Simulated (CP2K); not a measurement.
# A workflow on CH4BFO (SMILES OCBF)

Wanted: a geometry optimisation (singlet CH4BFO, MNDO), then energy and forces (triplet CH4BFO, MNDO), then a geometry optimisation (triplet CH4BFO, MNDO) of CH4BFO. 

The calculation is run with CP2K 2026.2.

6 further runs of the same task are left out: 1 that didn't finish, 5 set aside as unsound or not needed.

## Step 1: The system as given

The species is CH4BFO (8 atoms), meant as a singlet with charge 0. As SMILES, `OCBF`. Geometry: relaxed at PBE0-D4/def2-TZVP. This is one conformer, not always the lowest. The run starts from this shape.

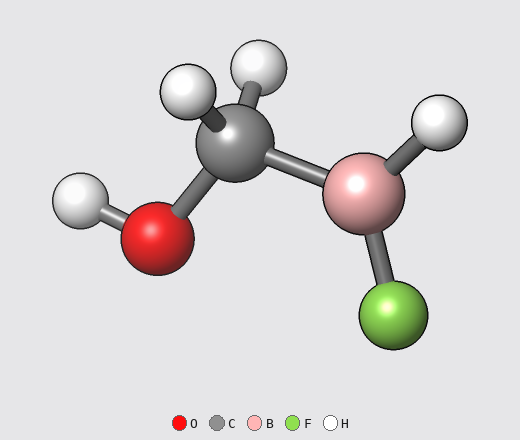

Viewed from a chosen angle; oxygen red, carbon grey, boron pink, fluorine green, hydrogen white.

## Step 2: A geometry optimisation at MNDO (run 1)

run.inp

```
&GLOBAL
  PROJECT_NAME run
  RUN_TYPE GEO_OPT
  PRINT_LEVEL LOW
&END GLOBAL

&FORCE_EVAL
  METHOD QUICKSTEP
  &DFT
    &QS
      METHOD MNDO
      EPS_DEFAULT 1.0E-10
      &SE
        &COULOMB
          CUTOFF [angstrom] 50
          RC_RANGE [angstrom] 0
        &END COULOMB
        &EXCHANGE
          CUTOFF [angstrom] 50
          RC_RANGE [angstrom] 0
        &END EXCHANGE
      &END SE
    &END QS
    &POISSON
      PERIODIC NONE
      POISSON_SOLVER ANALYTIC
    &END POISSON
    &SCF
      SCF_GUESS ATOMIC
      EPS_SCF 1.0E-07
      MAX_SCF 100
      ADDED_MOS 4
      &DIAGONALIZATION
        ALGORITHM STANDARD
      &END DIAGONALIZATION
      &MIXING
        METHOD DIRECT_P_MIXING
        ALPHA 0.4
      &END MIXING
    &END SCF
    &PRINT
      &MOMENTS
        PERIODIC F
        REFERENCE COM
        MAX_MOMENT 1
      &END MOMENTS
      &MULLIKEN OFF
      &END MULLIKEN
      &HIRSHFELD OFF
      &END HIRSHFELD
    &END PRINT
  &END DFT
  &SUBSYS
    &CELL
      ABC 10.8 11.7 9.7
      PERIODIC NONE
    &END CELL
    &COORD
      O      4.078550     6.742200     4.655550
      C      5.436950     6.404600     4.811250
      B      5.687650     4.867600     4.900850
      F      4.696150     4.002900     4.832050
      H      3.999950     7.697100     4.607550
      H      5.882150     6.851600     5.718550
      H      6.063250     6.779400     3.981450
      H      6.800050     4.434200     5.035650
    &END COORD
  &END SUBSYS
&END FORCE_EVAL

&MOTION
  &GEO_OPT
    OPTIMIZER BFGS
    MAX_ITER 100
    MAX_FORCE 4.5E-04
    RMS_FORCE 3.0E-04
  &END GEO_OPT
  &PRINT
    &TRAJECTORY
      &EACH
        GEO_OPT 1
      &END EACH
    &END TRAJECTORY
    &FORCES ON
      &EACH
        GEO_OPT 1
      &END EACH
    &END FORCES
    &RESTART OFF
    &END RESTART
    &RESTART_HISTORY OFF
    &END RESTART_HISTORY
  &END PRINT
&END MOTION
```

On the command line:

```sh
$ OMP_NUM_THREADS=1 cp2k.psmp -i run.inp -o run.out
```

Log:

```text
CP2K| version string:                                       CP2K version 2026.2
[...]
 GLOBAL| Method name                                                        CP2K
[...]
 GLOBAL| Run type                                                        GEO_OPT
[...]
                             - Atoms:                                          8
[...]
                             - Spherical basis functions:                     20
[...]
 Number of electrons:                                                         24
[...]
     1 P_Mix/Diag. 0.40E+00    0.0     0.84606422       -32.8555546131 -3.29E+01
[...]
  *** SCF run converged in    18 steps ***
[...]
 ENERGY| Total FORCE_EVAL ( QS ) energy [hartree]            -38.912331045216959
[...]
 OPT| Step number                                                              0
[...]
 OPT| Total energy [hartree]                                      -38.9123310452
[...]
 OPT| Step number                                                              6
[...]
 OPT| Total energy [hartree]                                      -38.9149949071
[...]
     9 DIIS/Diag.  0.41E-07    0.0     0.00000007       -38.9149950740 -2.49E-13
  *** SCF run converged in     9 steps ***
  Core-core repulsion energy [eV]:                           1456.40785816462790
  Core Hamiltonian energy [eV]:                             -1731.03598359950524
  Two-electron integral energy [eV]:                        -1568.60548660090603
  Electronic energy [eV]:                                   -2515.33872689995815
  Total energy [eV]:                                        -1058.93086873533025
  Atomic reference energy [eV]:                              1052.72824252963233
  Heat of formation [kcal/mol]:                              -143.03596963260443
[...]
 ENERGY| Total FORCE_EVAL ( QS ) energy [hartree]            -38.914995074026422
[...]
```

Wall time 0.42 s (1 thread of Arm Neoverse V2, shared host).

Step by step:

```csv
step,energy from the first frame kept (eV),largest force (eV/Å)
1,0.0000,0.8416
2,-0.0074,0.3324
3,-0.0137,0.0874
4,-0.0144,0.0450
5,-0.0149,0.0386
6,-0.0152,0.0136
7,-0.0152,0.0034
8,-0.0152,0.0034
```

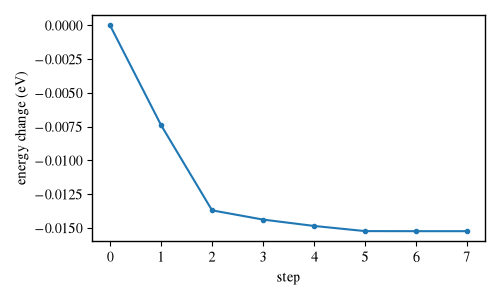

Energy along the run.

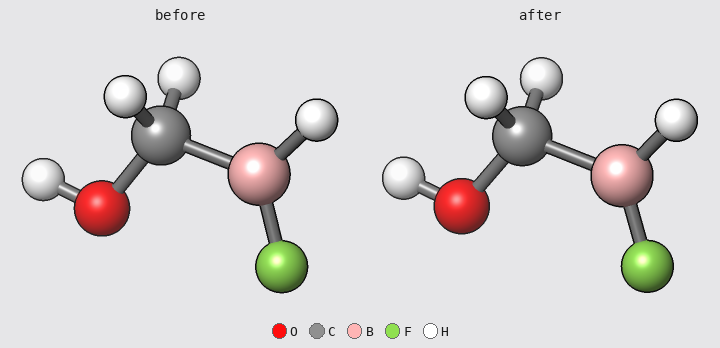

Before and after, at one scale.

After the run. Bond lengths: O1–C2 1.394 Å, C2–B3 1.588 Å, B3–F4 1.301 Å, O1–H5 0.948 Å, C2–H6 1.125 Å, C2–H7 1.125 Å, B3–H8 1.177 Å. Angles: O1–C2–B3 115.1°, C2–B3–F4 123.7°, O1–C2–H6 111.4°, O1–C2–H7 111.4°, B3–C2–H6 106.1°, B3–C2–H7 106.0°, C2–O1–H5 111.1°, C2–B3–H8 118.5°, F4–B3–H8 117.8°, H6–C2–H7 106.3°.

## Step 3: The triplet: energy and gradient at MNDO (run 2)

qs.inp

```
&FORCE_EVAL
 METHOD Quickstep
 &DFT
  MULTIPLICITY 3
  UNRESTRICTED_KOHN_SHAM T
  &QS
   METHOD MNDO
   EPS_DEFAULT 1.0E-10
   &SE
    &COULOMB
     CUTOFF [angstrom] 50
     RC_RANGE [angstrom] 0
    &END
    &EXCHANGE
     CUTOFF [angstrom] 50
     RC_RANGE [angstrom] 0
    &END
   &END
  &END
  &POISSON
   PERIODIC NONE
   POISSON_SOLVER ANALYTIC
  &END
  &SCF
   SCF_GUESS ATOMIC
   EPS_SCF 1.0E-07
   MAX_SCF 150
   ADDED_MOS 8
   &DIAGONALIZATION
    ALGORITHM STANDARD
   &END
   &MIXING
    METHOD DIRECT_P_MIXING
    ALPHA 0.4
   &END
  &END
  &PRINT
   &MOMENTS
    PERIODIC F
    REFERENCE COM
    MAX_MOMENT 1
   &END
   &MO ON
    ENERGIES T
    OCCUPATION_NUMBERS T
    NDIGITS 6
    &EACH
     QS_SCF 0
    &END
    ADD_LAST NUMERIC
   &END
   &HIRSHFELD OFF
   &END
  &END
 &END
 &SUBSYS
  &CELL
   ABC 10.8 11.8 9.8
   PERIODIC NONE
  &END
  &COORD
   O      4.097109     6.843591     4.705981
   C      5.430510     6.468859     4.860594
   B      5.683516     4.903618     4.951576
   F      4.736415     4.013865     4.888702
   H      4.011767     7.786135     4.657898
   H      5.876008     6.910965     5.794764
   H      6.062628     6.836852     4.005236
   H      6.788233     4.520810     5.083589
  &END
 &END
 &PRINT
  &FORCES ON
  &END
 &END
&END

&GLOBAL
 PROJECT_NAME qs
 RUN_TYPE ENERGY_FORCE
 PRINT_LEVEL MEDIUM
&END
```

On the command line:

```sh
$ OMP_NUM_THREADS=1 cp2k.psmp -i qs.inp -o qs.out
```

Log:

```text
CP2K| version string:                                       CP2K version 2026.2
 CP2K| Input file name                                                    qs.inp

[... 38 lines left out ...]
 *** WARNING in qs_environment.F:2210 :: More added MOs requested than     ***
[... 155 lines left out ...]
  Step     Update method      Time    Convergence         Total energy    Change
[... 33 lines left out ...]
  Heat of formation [kcal/mol]:                               -13.55222377337215
[... 5 lines left out ...]
 *  \___/     SCF run NOT converged. To continue the calculation regardless,   *
 *    |             please set the keyword IGNORE_CONVERGENCE_FAILURE.         *
[... 12 lines left out ...]
Program received signal SIGABRT: Process abort signal.

Backtrace for this error:
#0  0x51adf227f957 in ???
#1  0x51ae12b34cac in __pthread_kill_implementation
#2  0x51ae12adbfb7 in raise
#3  0x51ae12ac5d37 in abort
#4  0x51adf2952d83 in ???
#5  0x51adf2954297 in ???
#6  0x51adf38299ab in ???
#7  0x51adf3833c7b in ???
#8  0x51adf36a555b in ???
#9  0x51adf2534d13 in ???
#10  0x51adf232a0cf in ???
#11  0x51adf2c0745f in ???
#12  0x51adf2c09d0b in ???
#13  0x51adf2320db3 in ???
#14  0x51adf231ef13 in ???
#15  0x51ae12ac6573 in __libc_start_call_main
#16  0x51ae12ac6657 in __libc_start_main_impl
#17  0x51adf231f06f in ???
#18  0xffffffffffffffff in ???
```

Wall time 0.48 s (1 thread of Arm Neoverse V2, shared host).

The iterations ended before the threshold was met.

## Step 4: The triplet: a geometry optimisation at MNDO (run 3)

job.inp

```
&global
 project job
 run_type GEO_OPT
 print_level LOW
&end global

&force_eval
 method QS
 &dft
  charge 0
  multiplicity 3
  lsd T
  &qs
   method MNDO
   eps_default 1.0E-10
   &se
    &coulomb
     cutoff [angstrom] 50
     rc_range [angstrom] 0
    &end coulomb
    &exchange
     cutoff [angstrom] 50
     rc_range [angstrom] 0
    &end exchange
   &end se
  &end qs
  &poisson
   periodic NONE
   poisson_solver ANALYTIC
  &end poisson
  # SCF settings
  &scf
   scf_guess ATOMIC
   eps_scf 1.0E-07
   max_scf 150
   added_mos 8
   &diagonalization
    algorithm STANDARD
   &end diagonalization
   &mixing
    method DIRECT_P_MIXING
    alpha 0.4
   &end mixing
  &end scf
  # extra output
  &print
   &moments
    periodic F
    reference COM
    max_moment 1
   &end moments
   &mulliken OFF
   &end mulliken
   &hirshfeld OFF
   &end hirshfeld
  &end print
 &end dft
 # structure
 &subsys
  # vacuum box
  &cell
   abc [angstrom] 10.8 11.8 9.8
   periodic NONE
  &end cell
  &coord
   O      4.097109     6.843591     4.705981
   C      5.430510     6.468859     4.860594
   B      5.683516     4.903618     4.951576
   F      4.736415     4.013865     4.888702
   H      4.011767     7.786135     4.657898
   H      5.876008     6.910965     5.794764
   H      6.062628     6.836852     4.005236
   H      6.788233     4.520810     5.083589
  &end coord
 &end subsys
&end force_eval

&motion
 &geo_opt
  optimizer BFGS
  max_iter 100
  max_force 4.5E-04
  rms_force 3.0E-04
 &end geo_opt
 &print
  &trajectory
   &each
    geo_opt 1
   &end each
  &end trajectory
  &forces ON
   &each
    geo_opt 1
   &end each
  &end forces
  &restart OFF
  &end restart
  &restart_history OFF
  &end restart_history
 &end print
&end motion
```

On the command line:

```sh
$ OMP_NUM_THREADS=1 cp2k.psmp -i job.inp -o job.out
```

Log:

```text
CP2K| version string:                                       CP2K version 2026.2
 CP2K| Input file name                                                   job.inp

[... 28 lines left out ...]
 *** WARNING in qs_environment.F:2210 :: More added MOs requested than     ***
[... 63 lines left out ...]
  Step     Update method      Time    Convergence         Total energy    Change
[... 33 lines left out ...]
  Heat of formation [kcal/mol]:                               -13.55222377337215
[... 5 lines left out ...]
 *  \___/     SCF run NOT converged. To continue the calculation regardless,   *
 *    |             please set the keyword IGNORE_CONVERGENCE_FAILURE.         *
[... 15 lines left out ...]
Program received signal SIGABRT: Process abort signal.

Backtrace for this error:
#0  0x462d2062f957 in ???
#1  0x462d40ee4cac in __pthread_kill_implementation
#2  0x462d40e8bfb7 in raise
#3  0x462d40e75d37 in abort
#4  0x462d20d02d83 in ???
#5  0x462d20d04297 in ???
#6  0x462d21bd99ab in ???
#7  0x462d21be3c7b in ???
#8  0x462d21a5555b in ???
#9  0x462d208e4d13 in ???
#10  0x462d206da0cf in ???
#11  0x462d221af98b in ???
#12  0x462d22e714c3 in ???
#13  0x462d221aed83 in ???
#14  0x462d20fb6f57 in ???
#15  0x462d20fb9d0b in ???
#16  0x462d206d0db3 in ???
#17  0x462d206cef13 in ???
#18  0x462d40e76573 in __libc_start_call_main
#19  0x462d40e76657 in __libc_start_main_impl
#20  0x462d206cf06f in ???
#21  0xffffffffffffffff in ???
```

Run time: 0.5 s. Hardware: 1 thread of Arm Neoverse V2, shared host.

No converged result was reached.

## Step 5: Outcome

| quantity | value |
| --- | --- |
| run 1, MNDO: total energy at the end | -38.91500 Eh |
| run 1, MNDO: dipole moment | 2.36 D |
| run 1, MNDO: heat of formation | -143.0 kcal/mol |
| triplet, run 2 | no result (not converged) |
| triplet, run 3 | no result (not converged) |

The optimisation (run 1, MNDO) took 7 steps. 2 of the 3 runs did not end normally.
